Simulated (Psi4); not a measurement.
**C4H8O (butyraldehyde) at M06-L/6-31G(d) (spherical functions)**

Aim: the energy change on altering one bond length of C4H8O (butyraldehyde) at M06-L/6-31G* (spherical functions), from 2 runs. 

Program for the calculation: Psi4 1.11.

### 1 The system as given

C4H8O has 13 atoms, charge 0, and is taken as a singlet. As SMILES, `CCCC=O`. Geometry: relaxed at PBE0-D4/def2-TZVP.

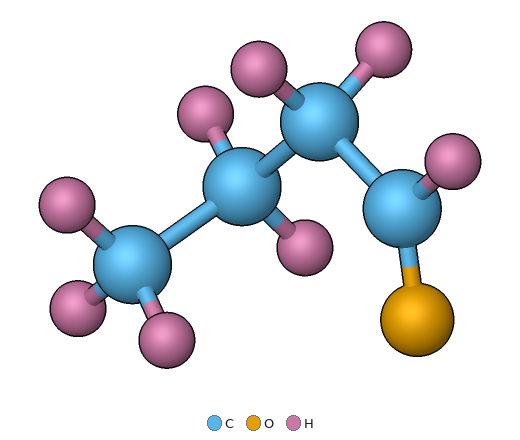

Viewed from a chosen angle; carbon blue, oxygen amber, hydrogen pink.

### 2 The energy at M06-L/6-31G(d) (spherical functions)

File job.py:

```python
import psi4

psi4.set_memory('1600 MB')
psi4.set_num_threads(1)
psi4.core.set_output_file('c4h8o.out', False)

geom = psi4.geometry("""
0 1
C     -1.358800     0.247600     0.768800
C      0.157400     0.343500     0.817500
C      0.841700    -0.545800    -0.204400
C      0.730100    -0.083300    -1.626300
O      0.239700     0.954200    -1.979300
H     -1.817000     0.888100     1.525300
H     -1.694400    -0.776900     0.955600
H     -1.740200     0.557700    -0.205500
H      0.513100     0.070500     1.815300
H      0.465500     1.378500     0.645000
H      0.464500    -1.576800    -0.164500
H      1.919000    -0.637400    -0.005700
H      1.164600    -0.781200    -2.376600
symmetry c1
""")

psi4.set_options({
    'puream': True,
    'e_convergence': 1e-09,
    'd_convergence': 1e-08,
    'scf_type': 'pk',
    'dft_radial_points': 99,
    'dft_spherical_points': 590,
})

e, wfn = psi4.energy('m06-l/6-31G*', molecule=geom, return_wfn=True)
psi4.oeprop(wfn, 'QUADRUPOLE', 'MAYER_INDICES', 'LOWDIN_CHARGES')
print('E =', round(e, 9))
```

Launch:

```sh
python job.py
```

c4h8o.out:

```text
=> Loading Basis Set <=

    Name: 6-31G*
    Role: ORBITAL
    Keyword: BASIS

         ---------------------------------------------------------
                                   SCF
                              RKS Reference
                        1 Threads,   1525 MiB Core
         ---------------------------------------------------------

  ==> Geometry <==

    Molecular point group: c1
    Full point group: C1

    Geometry (in Angstrom), charge = 0, multiplicity = 1:

[... 134 lines left out ...]
                        Total Energy        Delta E     RMS |[F,P]|
[... 5 lines left out ...]
   @RKS iter   4:  -232.41420361945282   -4.09253e-02   1.15387e-03 ADIIS/DIIS
[... 4 lines left out ...]
   @RKS iter   9:  -232.41825753524083   -5.60581e-08   1.03757e-06 DIIS
[... 4 lines left out ...]
  Energy and wave function converged.
[... 39 lines left out ...]
    Two-Electron Energy =                 287.6271881784089146
[... 18 lines left out ...]
 Dipole X            :          1.8140293           -1.4645418            0.3494876
[... 20 lines left out ...]
 Dipole Z            :         -4.9112183            5.4153638            0.5041455
[... 34 lines left out ...]
    1     0.94503111746899     0.94409479548075     0.93452808721845    -0.01212115627263    -0.01179523820582
    2    -0.00842815980018    -0.00926722166725    -0.00967118105424     0.93696727422548     0.92933611534572
    3     0.00588719507957    -0.00039408455134    -0.00050034852530    -0.00819107054797    -0.01028830812500
[... 9 lines of this table left out ...]
   13     0.00012281519309    -0.00001612860780     0.00027037735839     0.00129972392496     0.00069737585326

                11                  12                  13

    1     0.00070641747830     0.00568027660792    -0.00001112192018
    2    -0.01087078733247    -0.01138131876567     0.00935080554858
    3     0.91191065009751     0.90925986518371    -0.00395102760575
[... 9 lines of this table left out ...]
   13     0.00015176699194     0.00005670247891     0.00000000000000

  Atomic Valences:

 #  #
 Irrep: 1
      1:    3.796225881840906
      2:    3.815113777881675
      3:    3.713824086310793
      4:    3.768845774203851
      5:    2.077572453459110
      6:    0.926276819870310
      7:    0.927769988776320
      8:    0.927111282880877
      9:    0.922719842442567
     10:    0.923278205810177
     11:    0.921269737337608
     12:    0.915957380392034
     13:    0.926656212708380
```

The script printed:

```text
E = -232.418257539
```

Run time: 53 s. Hardware: 1 thread of AMD EPYC 9R14 (Zen 4), shared host; peak memory 1 GiB.

### 3 The distorted shape: energy and gradient at M06-L/6-31G(d) (spherical functions)

File c4h8o.json:

```json
{
  "schema_name": "qcschema_input",
  "schema_version": 1,
  "molecule": {
    "schema_name": "qcschema_molecule",
    "schema_version": 2,
    "symbols": ["C", "C", "C", "C", "O", "H", "H", "H", "H", "H", "H", "H", "H"],
    "geometry": [-1.99751988, 2.02652907, 1.39250139, 0.86768287, 2.2077538, 1.48453105, 2.16082246, 0.52722036, -0.44658008, 1.94992902, 1.40121869, -3.13358165, 1.02320733, 3.36180955, -3.80065498, -2.86339239, 3.23689865, 2.8220792, -2.63171197, 0.09050465, 1.74550223, -2.71826143, 2.61253314, -0.44865878, 1.53985845, 1.69185857, 3.37009978, 1.44990749, 4.16362034, 1.15855329, 0.87777778, -2.97972015, -0.31085995, 4.19662441, 0.35412145, -0.0710915, 2.77101502, 0.08237883, -4.55144317],
    "molecular_charge": 0,
    "molecular_multiplicity": 1,
    "fix_symmetry": "c1"
  },
  "driver": "gradient",
  "model": {
    "method": "m06-l",
    "basis": "6-31G*"
  },
  "keywords": {
    "puream": true,
    "e_convergence": 1e-09,
    "d_convergence": 1e-08,
    "scf_type": "pk",
    "dft_radial_points": 99,
    "dft_spherical_points": 590,
    "scf_properties": ["LOWDIN_CHARGES", "QUADRUPOLE", "WIBERG_LOWDIN_INDICES"]
  }
}
```

Launch:

```sh
psi4 --qcschema c4h8o.json -n 1 --memory 1600MB
```

stdout:

```text
Psi4 1.11 release

gradient() will perform analytic gradient computation.

   => Loading Basis Set <=

    Name: 6-31G*
    Role: ORBITAL
    Keyword: BASIS

         ---------------------------------------------------------
                                   SCF
                              RKS Reference
                        1 Threads,   1525 MiB Core
         ---------------------------------------------------------

  ==> Geometry <==

    Molecular point group: c1
    Full point group: C1

    Geometry (in Bohr), charge = 0, multiplicity = 1:

[... 134 lines left out ...]
                        Total Energy        Delta E     RMS |[F,P]|
[... 4 lines left out ...]
   @RKS iter   3:  -232.17267907456164   -1.46580e+00   5.84907e-03 DIIS/ADIIS
[... 3 lines left out ...]
   @RKS iter   7:  -232.30005104909225   -1.32747e-04   7.80266e-05 DIIS
[... 3 lines left out ...]
   @RKS iter  11:  -232.30007372734687   -3.27501e-09   2.80748e-07 DIIS
[... 3 lines left out ...]
  Energy and wave function converged.
[... 38 lines left out ...]
    One-Electron Energy =                -657.5242337188474266
[... 3 lines left out ...]
    VV10 Nonlocal Energy =                  0.0000000000000000
[... 17 lines left out ...]
 Dipole Z            :         -4.9189807            5.4419375            0.5229567
[... 135 lines left out ...]
    XC_MGGA_C_M06_L:  1.00E-12
    XC_MGGA_X_M06_L:  1.00E-15

   => Molecular Quadrature <=

    Radial Scheme          =       TREUTLER
    Pruning Scheme         =           NONE
    Nuclear Scheme         =       TREUTLER

    Blocking Scheme        =         OCTREE
    BS radius alpha        =              1
    Pruning alpha          =              1
    Radial Points          =             99
    Spherical Points       =            590
    Total Points           =         708885
    Total Blocks           =           4936
    Max Points             =            256
    Max Functions          =             85
    Weights Tolerance      =       1.00E-15

  -Total Gradient:
     Atom            X                  Y                   Z
    ------   -----------------  -----------------  -----------------
       1       -0.000935421949    -0.002507168704    -0.000965203442
       2        0.006825166601     0.022349430484     0.000621186234
       3        0.013564741818     0.017330383584    -0.001639116898
[... 9 lines of this table left out ...]
      13       -0.003365966639     0.001668315432     0.000734104452

	total time  =          8 seconds =       0.13 minutes

    Psi4 run time: 0:01:06.24
```

It took 68 s on 1 thread of AMD EPYC 9R14 (Zen 4), shared host; peak memory 0.99 GiB.

### 4 Results

At M06-L/6-31G* (spherical functions):

| quantity | value |
| --- | --- |
| first shape: total energy | -232.41826 Eh |
| first shape: dipole moment | 2.42 D |
| first shape: HOMO energy | -5.91 eV |
| first shape: LUMO energy | -1.20 eV |
| first shape: HOMO–LUMO gap | 4.70 eV |
| distorted shape: total energy | -232.30007 Eh |
| distorted shape: dipole moment | 1.83 D |
| distorted shape: HOMO energy | -6.16 eV |
| distorted shape: LUMO energy | -3.08 eV |
| distorted shape: HOMO–LUMO gap | 3.08 eV |
| distorted shape: largest force on an atom | 3.443 eV/Å |
| energy change with the C3–H11 bond stretched from 1.099 to 1.977 Å | 3.216 eV |

In words: One bond (distorted shape) is far stretched, which a spin-restricted single reference describes badly; a broken-symmetry solution may lie lower. With the C3–H11 bond stretched from 1.099 to 1.977 Å the energy rises by 3.22 eV (310 kJ/mol). The first shape isn't relaxed at this level, so the change isn't measured from a minimum. A restricted reference can't describe the breaking bond well at this length.
